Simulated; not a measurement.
## Atomic calculation, with input and output: Sg

System: a free Sg atom in the configuration [Rn] 5f14 6d6.
Method: scalar-relativistic Kohn-Sham, PBE, spin-unpolarised, spherical densities, finite nucleus (the in-house radial solver).

**Input file**
```
Z 106
configuration [Rn] 5f14 6d6
relativity scalar-relativistic
functional pbe,pbe
spin unpolarised
nucleus finite rms 5.9666 fm
c 137.035999084
```

Energies in input and log are in hartree, lengths in bohr (the nuclear radius in fm).

Hardware: 1 CPU thread, shared host.

**Log**
```
1s      1   2.0000       -6089.31876867
2s      1   2.0000       -1206.94892457
2p      1   6.0000        -940.79810027
3s      1   2.0000        -318.11391831
3p      1   6.0000        -246.44331861
3d      1  10.0000        -197.63268627
4s      1   2.0000         -87.69790167
4p      1   6.0000         -64.44172346
4d      1  10.0000         -45.83963910
4f      1  14.0000         -27.77916981
5s      1   2.0000         -21.19907804
5p      1   6.0000         -13.60166882
5d      1  10.0000          -7.03121061
5f      1  14.0000          -1.02029983
6s      1   2.0000          -3.25398975
6p      1   6.0000          -1.41688979
6d      1   6.0000          -0.09986180
Etot -40454.14860263175
Ekin 51248.472574070795
Encl -105770.34186285318
Eh 14681.984050763735
Exc -614.2633646130967
err 3.345727925816385e-09
it 16
```

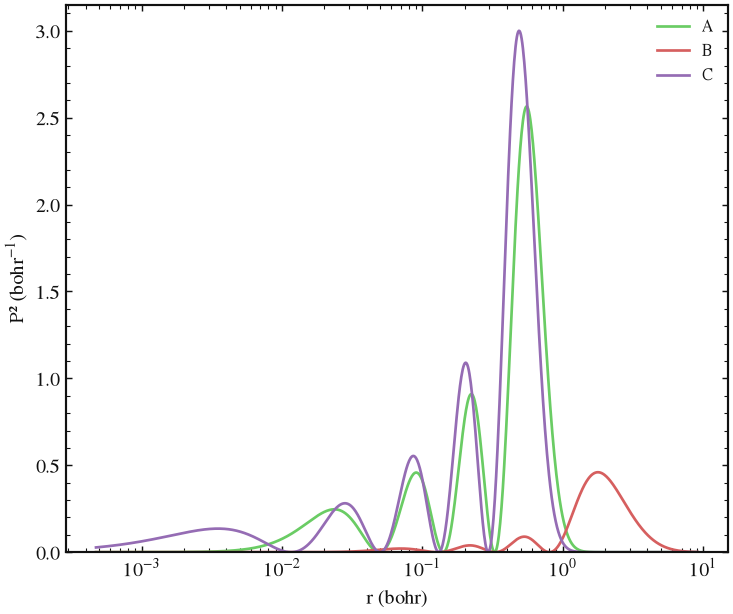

*The radial probability densities P² of 6d, 5s and 5p.*

A is 5p; B is 6d; C is 5s. 5s: outer maximum at 0.488 bohr, ⟨r⟩ = 0.506 bohr, 4 nodes, eigenvalue −576.9 eV; 5p: outer maximum at 0.552 bohr, ⟨r⟩ = 0.579 bohr, 3 nodes, eigenvalue −370.1 eV; 6d: outer maximum at 1.78 bohr, ⟨r⟩ = 2.52 bohr, 3 nodes, eigenvalue −2.72 eV.

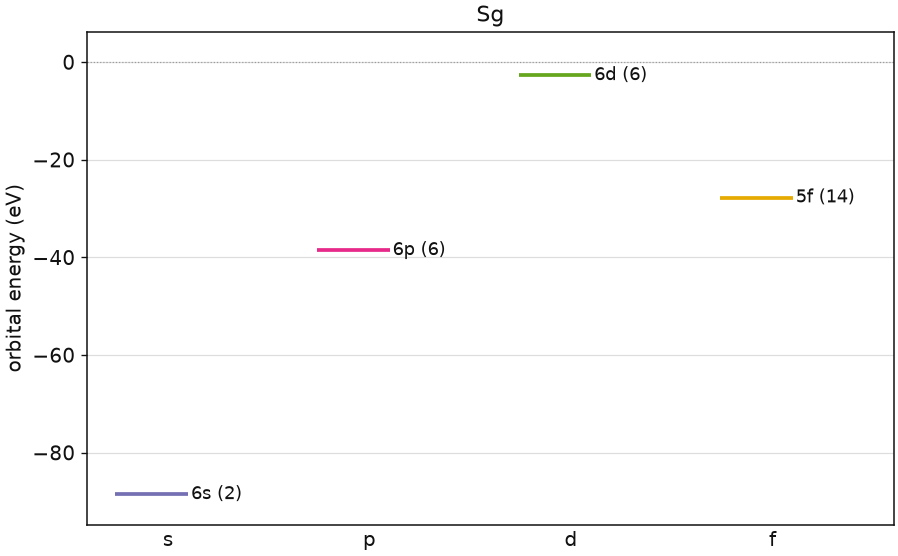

*The outer levels are drawn by angular momentum (occupations in brackets).*

The highest occupied level is 6d at −2.72 eV. From the top down the occupied levels run 6d (−2.72 eV), 5f (−27.8 eV), 6p (−38.6 eV), 6s (−88.5 eV).

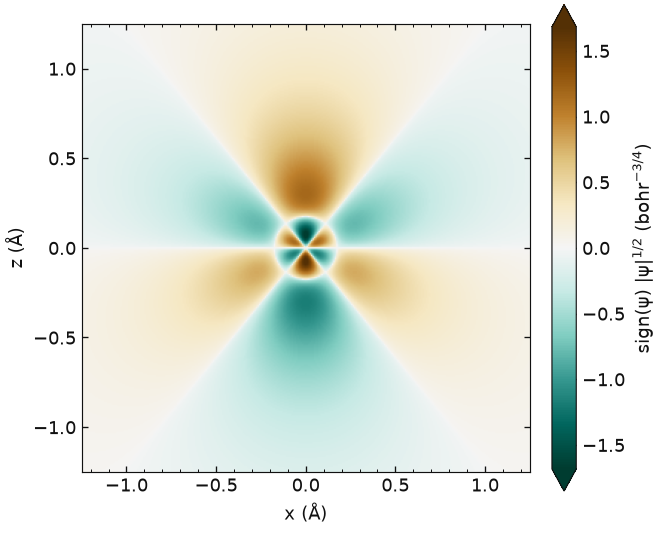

*One occupied orbital is shown. In the xz plane through the nucleus, the colour gives the signed square root of ψ. (1 bohr = 0.529 Å.) The radial function comes from the spherical calculation and is multiplied by a real spherical harmonic; the overall sign is chosen so that the largest lobe of P(r) is positive; at the scalar-relativistic level it is the large component.*

It is 5f(z³). It has the nodal plane xy and two cones about z and 1 radial node, at r = 0.332 bohr. The outermost maximum of P² lies at 0.703 bohr, ⟨r⟩ = 0.864 bohr, 90 % of the charge lies within 1.34 bohr, and the eigenvalue is −27.8 eV, with 14 electrons in the shell.

**Key numbers**

```
                       quantity                 value
                        outcome             converged
                   total energy   −40454.1486 hartree
                 kinetic energy    51248.4726 hartree
        electron–nucleus energy  −105770.3419 hartree
                 Hartree energy    14681.9841 hartree
    exchange–correlation energy   −614.263365 hartree
radius at density 0.001 e/bohr³             4.81 bohr
                 SCF iterations                    16
```

Timing: the run behind this took 0.22 s (wall time) on one thread (processor not recorded).
